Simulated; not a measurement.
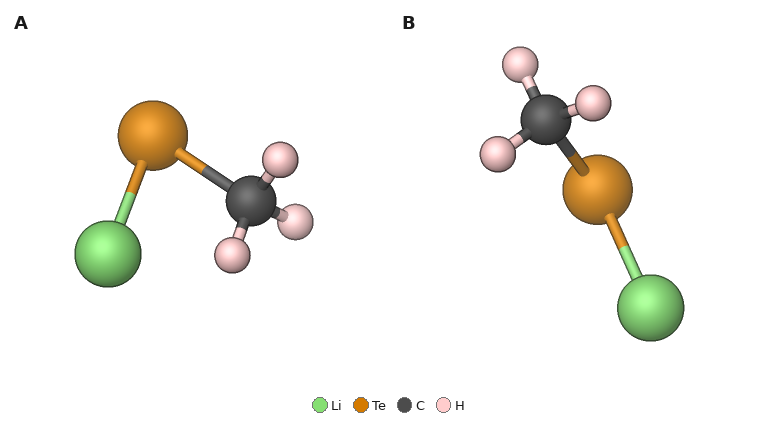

2 stationary structures of one formula. Geometries: PBE0-D4/def2-TZVP. Electronic energies: RHF-CCSD(T) (frozen core)/def2-TZVPP, without zero-point energy. No frequency run is at hand to confirm each as a minimum.

> Which is lowest in energy, and by how much?

B is lowest (Cs); A lies 0.089 eV above it (Cs).

Give E(B) − E(A) in eV at these levels too: ωB97M-V/def2-TZVPP; PBE0-D4/def2-TZVPP; RHF-CCSD(T) (frozen core)/def2-TZVPP; PBE0-D4/def2-TZVP; r2SCAN-D4/def2-TZVPP; PBE-D4/def2-TZVPP; B3LYP-D4/def2-TZVPP.

```
                               level  E(B) − E(A) (eV)
                  ωB97M-V/def2-TZVPP            −0.076
                  PBE0-D4/def2-TZVPP            −0.082
RHF-CCSD(T) (frozen core)/def2-TZVPP            −0.089
                   PBE0-D4/def2-TZVP            −0.088
                r2SCAN-D4/def2-TZVPP            −0.073
                   PBE-D4/def2-TZVPP            −0.069
                 B3LYP-D4/def2-TZVPP            −0.084
```

Run times: 14 timed runs behind this (inputs of 6 atoms) took 1.5 to 26 s of wall time each (median 2.9 s), on 2 threads of Arm Neoverse V2. The hosts were shared with other jobs. The program was a development build.
